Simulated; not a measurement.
# AlGa₃As₄: single-point calculation

The run: single-point calculation of AlGa₃As₄ (P-4m2, 8 atoms in the cell). Method and program: DFT, PBE, plane waves, PAW, no spin polarisation.

The structure was made by a generator, so it may or may not be a known phase. Figures and captions count atoms from 1; the log counts them from 0 in places.

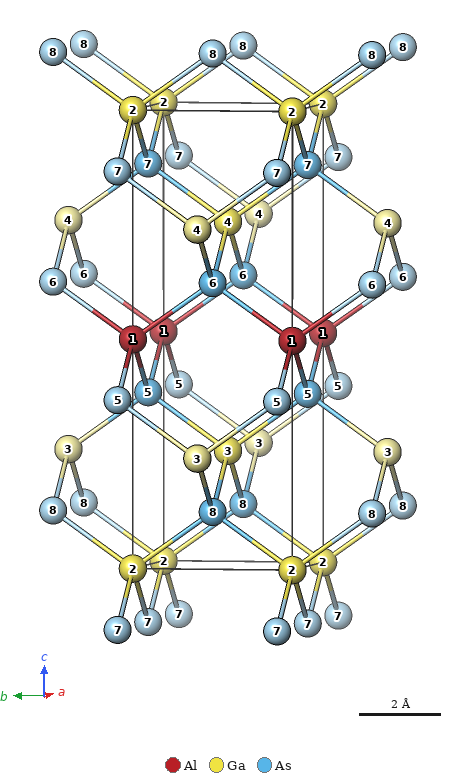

The structure as given in the input (ball-and-stick view of the cell of the calculation, seen at an oblique angle; neighbours outside the cell are drawn fainter; atoms are numbered from 1 in the order of the input).

Input file:
```yaml
crystal:
  lattice:
    - [4.0609788711, 0.0, 0.0]
    - [0.0, 4.0609788711, 0.0]
    - [0.0, 0.0, 11.4756666036]
  atoms:
    - { symbol: Al, position: [0.0, 0.0, 0.5] }
    - { symbol: Ga, position: [0.0, 0.0, 0.0] }
    - { symbol: Ga, position: [0.5, 0.5, 0.2502507618] }
    - { symbol: Ga, position: [0.5, 0.5, 0.7497492382] }
    - { symbol: As, position: [0.5, 0.0, 0.3758996796] }
    - { symbol: As, position: [0.0, 0.5, 0.6241003204] }
    - { symbol: As, position: [0.5, 0.0, 0.8748952232] }
    - { symbol: As, position: [0.0, 0.5, 0.1251047768] }
  symmetry: { detect: false }
basis:
  ecutwfc: 420
kpoints:
  mp_grid: { grid: [10, 10, 4] }
hamiltonian:
  xc: pbe
scf:
  occupations: { method: gaussian, width: 0.02 }
output:
  forces: true
  eigenvalues: true
  stress: true
```

Launched with:
```bash
dft run input.yaml --threads 1 --pin off --max-ram 2560MiB --backend cpu --events-out ev --progress --plain --runs-dir out
```

Log:
```
Engine: dft, x86_64-unknown-linux-gnu
Pseudopotentials: kind: paw
Pseudopotential: Al, paw, valence charge 3, recommended cutoff 420 eV (normal), Al.paw
Pseudopotential: Ga, paw, valence charge 13, recommended cutoff 420 eV (normal), Ga.paw
Pseudopotential: As, paw, valence charge 15, recommended cutoff 420 eV (normal), As.paw
Functional definition: PBE
  parameter kappa = 0.804
  parameter beta = 0.06672455060314922
  exchange = pbe_x(kappa = kappa, mu = beta*pi^2/3)
  correlation = pbe_c(beta = beta)
Crystal: 8 atoms, lattice volume = 189.252 Å³
Basis set: ecut = 420 eV, 3679 PW (Γ), exchange–correlation on 60×60×160 points (8 copies of the dense FFT grid, shifted against one another)
Bands: 62, of which v1, the nominal top of the filled ones, is band 51 counted from 1 (50 counted from 0)
Symmetry: 1 space group operations
k-points: 204 of 400 (time reversal used)
Non-local potential: Al, projectors of the file, l = 0: 2, l = 1: 2, l = 2: 1
Non-local potential: Ga, projectors of the file, l = 0: 2, l = 1: 2, l = 2: 3, l = 3: 1
Non-local potential: As, projectors of the file, l = 0: 2, l = 1: 2, l = 2: 3, l = 3: 1
PAW form: soft (Blöchl's): semilocal exchange-correlation on the pseudo side does not see the compensation charge
PAW one-centre angular grid: Al, 110 points (default); XC on 64 Gauss nodes
PAW one-centre angular grid: Ga, 590 points (default); XC on 64 Gauss nodes
PAW one-centre angular grid: As, 590 points (default); XC on 64 Gauss nodes
Initial density: superposition of atomic densities (neutral atoms: chi_scale 0, normalization atom), corrected by the library's trained network
Initial wavefunctions: pseudopotential atomic-orbital guess
Functional: x = pbe(κ = 0.804, μ = 0.2195149727645171), c = pbe(β = 0.06672455060314922)
SCF iter   1: F=—  HF=-31314.186726 eV  |F-HF|=—  |Δ(HF+E_count)|=         —  Δρ=1.85e-3  dr2=1.20e-2  ethr=1.77e-3  ⟨swp⟩=6.2  Hψ=47031  notcnv=0  defer=14
preconditioner: auto → Resta (q_TF=auto, 2.461 Å⁻¹)  ε∞=3.5  [insulator: Δε(μ)=0.515 eV  Ē_g=13.571 eV  σ=0.020 eV  W_gap=1.00  n_scr=56 (ndim 8)  ℏωp=21.3 eV  f_vac=0.075  D(μ)=0.00/eV (n_scr^D=0)  ε∞_Penn≈3.5]
SCF iter   2: F=—  HF=-31314.181688 eV  |F-HF|=—  |Δ(HF+E_count)|=   5.04e-3  Δρ=1.03e-3  dr2=3.18e-3  ethr=1.18e-5  ⟨swp⟩=2.0  Hψ=22235  notcnv=0  defer=1021
SCF iter   3: F=—  HF=-31314.181567 eV  |F-HF|=—  |Δ(HF+E_count)|=   1.20e-4  Δρ=5.61e-4  dr2=6.72e-4  ethr=3.12e-6  ⟨swp⟩=2.0  Hψ=19146  notcnv=0  defer=613
automatic band count: iteration 3 solves 60 bands in place of 62: the levels show a gap, and the empty bands left out lie too high to hold charge; the band table lists the bands solved (type scf.n_extra_bands for more)
SCF iter   4: F=—  HF=-31314.181288 eV  |F-HF|=—  |Δ(HF+E_count)|=   2.79e-4  Δρ=2.05e-4  dr2=1.12e-4  ethr=6.59e-7  ⟨swp⟩=2.0  Hψ=17951  notcnv=0  defer=613
SCF iter   5: F=—  HF=-31314.181372 eV  |F-HF|=—  |Δ(HF+E_count)|=   8.38e-5  Δρ=7.54e-5  dr2=9.94e-6  ethr=1.10e-7  ⟨swp⟩=2.0  Hψ=19991  notcnv=0  defer=613
SCF iter   6: F=—  HF=-31314.181410 eV  |F-HF|=—  |Δ(HF+E_count)|=   3.82e-5  Δρ=2.16e-5  dr2=2.19e-6  ethr=9.75e-9  ⟨swp⟩=2.0  Hψ=22031  notcnv=0  defer=613
SCF iter   7: F=—  HF=-31314.181410 eV  |F-HF|=—  |Δ(HF+E_count)|=   4.04e-7  Δρ=9.33e-6  dr2=1.35e-7  ethr=2.15e-9  ⟨swp⟩=2.0  Hψ=22031  notcnv=0  defer=613
SCF iter   8: F=-31314.181410 eV  HF=-31314.181410 eV  |F-HF|=5.40e-8  |Δ(HF+E_count)|=   3.94e-7  Δρ=2.88e-6  dr2=5.30e-8  ethr=9.80e-11  ⟨swp⟩=8.2  Hψ=52944  notcnv=0
SCF 1 converged in 8 iterations: F = -31314.181410 eV  dr2 = 5.30e-8
  greatest PAW one-centre occupation: 0.999 electrons in one spin orbital (limit 2), on the As atom at site 6 (counted from 0), in its partial waves of l = 2
```

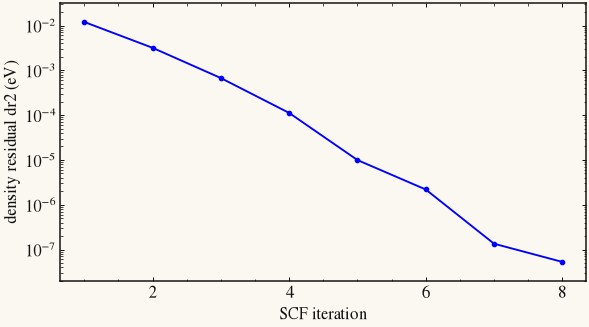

Convergence of the self-consistent field: density residual dr2 against the SCF iteration. The residual falls at every step.

```
SCF converged after 8 iterations
Free energy (F): -31314.181410 eV
Harris-Foulkes:  -31314.181410 eV  (|F-HF|=5.40e-8)
Internal energy: -31314.181410 eV  (E = F + TS)
E sigma→0 (E₀):  -31314.181410 eV
Fermi energy:    7.416402 eV
--- Per-component energies (eV) ---
  E_band       = -1263.710641
  E_kinetic    = 780.279438
  E_local      = -14874.105077  (includes V_loc(G=0)·N_el)
  E_nonlocal   = -1397.134928
  E_hartree    = 7528.641735
  E_xc         = -562.055490
  E_vxc        = -517.618067  (∫ρ·V_xc dr)
  E_paw        = -13776.538923  (= ΣΔE_a)
  E_vpaw       = -312.427258  (= ΣTr[D̂ρ^β])
  E_aug_tail   = -0.000324  (compensation charges beyond the density's cutoff)
  E_ewald      = -9013.267842
  E_smearing   = -0.000000  (= −TS)
  E_closure    = 0.000000  (closes the sum)
  Σ components = -31314.181410   (vs F -31314.181410, Δ=0.00e0)
--- Forces (eV/Å), atoms counted from 1 ---
  atom   1  Al    -0.00000000    -0.00000001     0.00000002
  atom   2  Ga     0.00000002     0.00000000    -0.00000000
  atom   3  Ga    -0.00000002    -0.00000001     0.00064724
  atom   4  Ga    -0.00000002     0.00000001    -0.00064728
  atom   5  As    -0.00000000    -0.00000003     0.00129981
  atom   6  As    -0.00000000     0.00000000    -0.00129981
  atom   7  As     0.00000000     0.00000001     0.00028757
  atom   8  As     0.00000002     0.00000001    -0.00028752
  max |Σ_I F_I| component: 2.21e-8 eV/Å
--- Stress (GPa, compression-positive) ---
       -0.001408      -0.000000       0.000000
       -0.000000      -0.001408       0.000000
        0.000000       0.000000       0.004218
  P = ⅓ Tr σ = 0.0005 GPa (0.005 kbar)
--- Band table (eV; the first three rows and the last of 204) ---
  k-point 0: bands = ["-27.8304", "-27.8301", "-27.8294", "-27.8294", "-27.8286", "-27.8286", "-27.8218", "-27.8216", "-27.8216", "-27.8212", "-27.6929", "-27.6929", "-27.6922", "-27.6920", "-27.6712", "-27.6708", "-27.6677", "-27.6677", "-27.6613", "-27.6612", "-7.5369", "-7.5132", "-7.4684", "-7.4500", "-7.4500", "-7.4415", "-7.4415", "-7.4163", "-7.4163", "-7.4078", "-7.4040", "-7.3897", "-7.3888", "-7.3852", "-7.3720", "-5.0697", "-4.2883", "-4.1538", "-2.8749", "0.8602", "3.1094", "3.5394", "4.7429", "4.7429", "5.5973", "5.5973", "5.6932", "5.6932", "7.1364", "7.1545", "7.1545", "7.6778", "8.6911", "8.9684", "9.2118", "9.4745", "10.4251", "10.4656", "11.0022", "11.0027"]
  k-point 1: bands = ["-27.8304", "-27.8301", "-27.8294", "-27.8294", "-27.8286", "-27.8286", "-27.8218", "-27.8216", "-27.8216", "-27.8212", "-27.6929", "-27.6929", "-27.6922", "-27.6920", "-27.6712", "-27.6709", "-27.6677", "-27.6677", "-27.6613", "-27.6612", "-7.5373", "-7.5123", "-7.4690", "-7.4501", "-7.4501", "-7.4414", "-7.4414", "-7.4163", "-7.4163", "-7.4076", "-7.4042", "-7.3897", "-7.3888", "-7.3851", "-7.3720", "-5.0187", "-4.5707", "-3.8066", "-3.0207", "1.0648", "2.4357", "4.2853", "4.8014", "4.8014", "5.2628", "5.2628", "6.0975", "6.0975", "6.3282", "6.9881", "6.9881", "8.4108", "8.7285", "9.0038", "9.1303", "9.7751", "10.0532", "10.3933", "10.8104", "11.2434"]
  k-point 2: bands = ["-27.8304", "-27.8301", "-27.8294", "-27.8294", "-27.8286", "-27.8286", "-27.8218", "-27.8216", "-27.8216", "-27.8212", "-27.6929", "-27.6929", "-27.6922", "-27.6920", "-27.6712", "-27.6709", "-27.6677", "-27.6677", "-27.6613", "-27.6612", "-7.5377", "-7.5115", "-7.4695", "-7.4501", "-7.4501", "-7.4413", "-7.4413", "-7.4163", "-7.4163", "-7.4074", "-7.4044", "-7.3897", "-7.3888", "-7.3851", "-7.3720", "-4.9165", "-4.7706", "-3.4286", "-3.3296", "1.4499", "1.8560", "4.9521", "4.9521", "5.0037", "5.0037", "5.0826", "5.4962", "6.5018", "6.5018", "6.6561", "6.6561", "8.6233", "8.8304", "9.2766", "9.4443", "9.5532", "9.8892", "10.3748", "10.3952", "11.7860"]
  k-point 203: bands = ["-27.8299", "-27.8298", "-27.8290", "-27.8286", "-27.8285", "-27.8285", "-27.8220", "-27.8220", "-27.8210", "-27.8210", "-27.6937", "-27.6927", "-27.6907", "-27.6907", "-27.6715", "-27.6715", "-27.6687", "-27.6673", "-27.6601", "-27.6601", "-7.5442", "-7.5442", "-7.4900", "-7.4900", "-7.4213", "-7.4199", "-7.4187", "-7.4187", "-7.4115", "-7.4097", "-7.4001", "-7.3996", "-7.3916", "-7.3813", "-7.3722", "-2.8915", "-2.8915", "-2.8200", "-2.8200", "0.7295", "0.7415", "0.7497", "1.6996", "4.2277", "4.3176", "4.3199", "4.3326", "4.4001", "4.4001", "4.4251", "4.4251", "9.6031", "9.6031", "9.7003", "9.8639", "9.8639", "9.9756", "9.9890", "10.4976", "14.9646"]
```

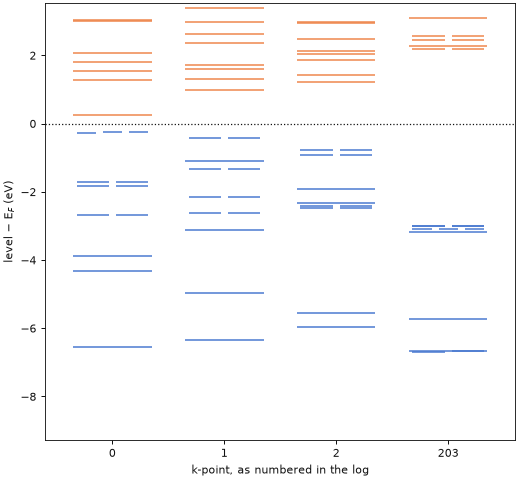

Kohn–Sham levels near the Fermi level (dotted) at the few k-points that the log prints; levels within 0.02 eV of each other stand side by side. Among these points the highest filled and lowest empty levels are 0.52 eV apart, which is the gap on the mesh.

Results in brief:

| quantity | value |
| --- | --- |
| outcome | converged |
| space group (tolerance 0.01 Å) | P-4m2 (115) |
| electrons treated | 102 |
| free energy | −31314.1814 eV |
| Fermi energy | 7.416 eV |
| gap on the k-point mesh | 0.52 eV |
| pressure | 0.00 GPa |
| largest force (length of the vector) | 0.001 eV/Å |
| hardware | 1 thread of Intel Xeon @ 2.70GHz, 189 GiB of memory available, shared host |
| wall time | 4.2 min |
| peak memory | 1.6 GiB |

Remarks:

Settings chosen away from the usual ones: crystal.symmetry set to {"detect": false}.
